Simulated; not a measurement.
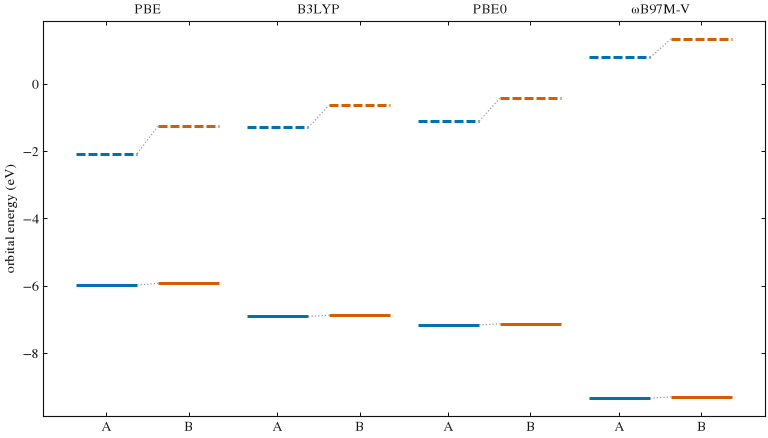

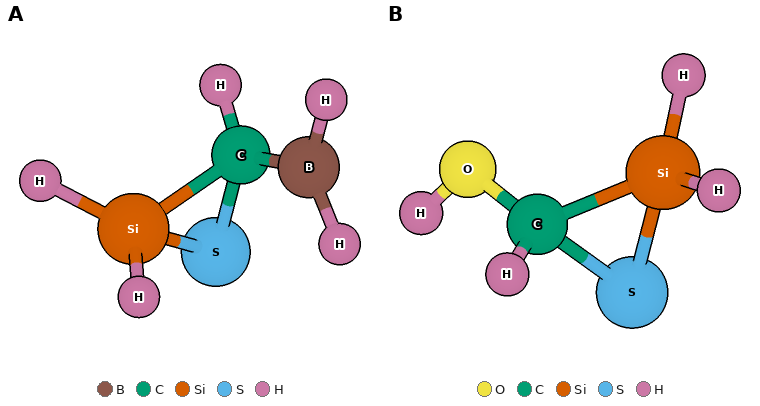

One change: A, CH₅BSSi (SMILES B[C@@H]1[SiH2]S1), becomes B, CH₄OSSi (SMILES O[C@@H]1[SiH2]S1). BH₂ on C is replaced by OH. HOMO (solid) and LUMO (dashed) computed in def2-TZVPP at PBE0-D4/def2-TZVP geometries, both minima by their frequencies, gas phase. Empty levels above zero depend strongly on the basis.

What does the change do to HOMO and LUMO?

Answer. PBE: the HOMO rises by 0.05 eV, the LUMO rises by 0.81 eV, and the separation goes from 3.91 to 4.66 eV. B3LYP: the HOMO rises by 0.03 eV, the LUMO rises by 0.65 eV, and the separation goes from 5.61 to 6.23 eV. PBE0: the HOMO rises by 0.03 eV, the LUMO rises by 0.68 eV, and the separation goes from 6.05 to 6.70 eV. ωB97M-V: the HOMO rises by 0.04 eV, the LUMO rises by 0.54 eV, and the separation goes from 10.12 to 10.62 eV.

Do the functionals agree on the effect?

Answer. They agree on the direction for both levels; the HOMO shift lies between 0.03 and 0.05 eV and the LUMO shift between 0.54 and 0.81 eV, while the separations themselves differ by up to 6.2 eV between functionals.
